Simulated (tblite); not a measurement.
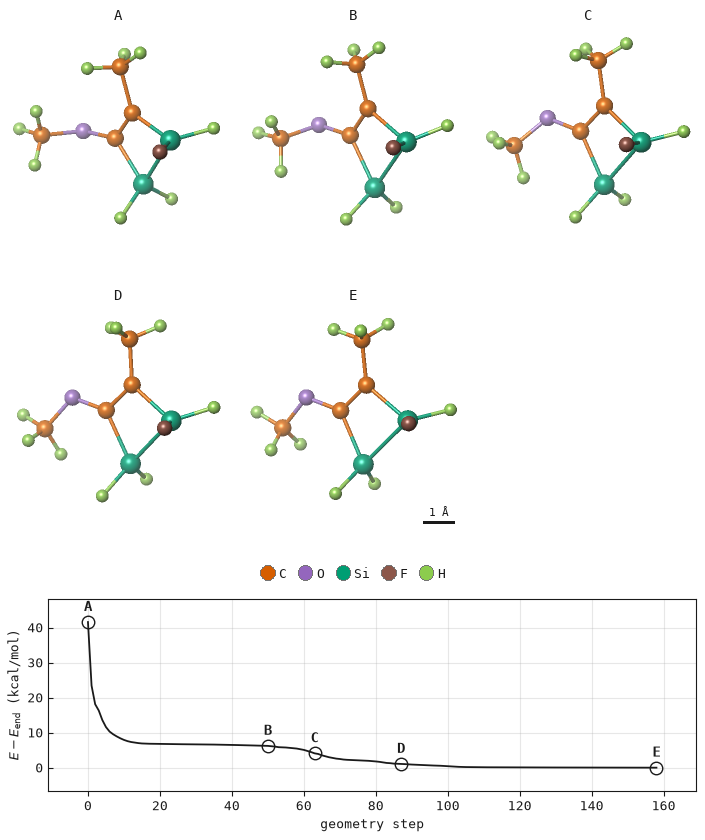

Frames of a relaxation of C₄H₉FOSi₂, marked on the history of the run. Style: ball-and-stick. Shown at a tilt.

Theory: GFN2-xTB geometry optimisation, gas phase (tblite 0.8.0). 

### Describe the path.

After 158 geometry steps the energy has fallen by 41.6 kcal/mol. An H atom moves most after the best rigid fit: 1.96 Å. By element the largest moves are H 1.96 Å, O 0.89 Å, C 0.59 Å, Si 0.53 Å, F 0.53 Å. Near-neighbour distances that change, for instance: Si–Si 2.152 → 2.315 Å, C–Si 1.791 → 1.914 Å, C–Si 1.775 → 1.891 Å, C–C 1.275 → 1.356 Å. Bond angles that change, for instance: F–Si–H 112.7° → 99.6°, Si–Si–H 118.6° → 131.5°, Si–Si–H 115.4° → 124.7°. Among other motions, torsion angles change about C–O by about 90°, C–C by about 60°. Cost: 2.2 s on 1 thread of Arm Neoverse N1, on a shared host. From step 0 to 50: H atoms move most (0.46 Å), energy −35.3 kcal/mol. From step 50 to 63: an H atom moves most (0.75 Å), energy −2.13 kcal/mol. From step 63 to 87: an H atom moves most (0.62 Å), energy −3.02 kcal/mol. From step 87 to 158: an H atom moves most (0.55 Å), energy −1.07 kcal/mol.
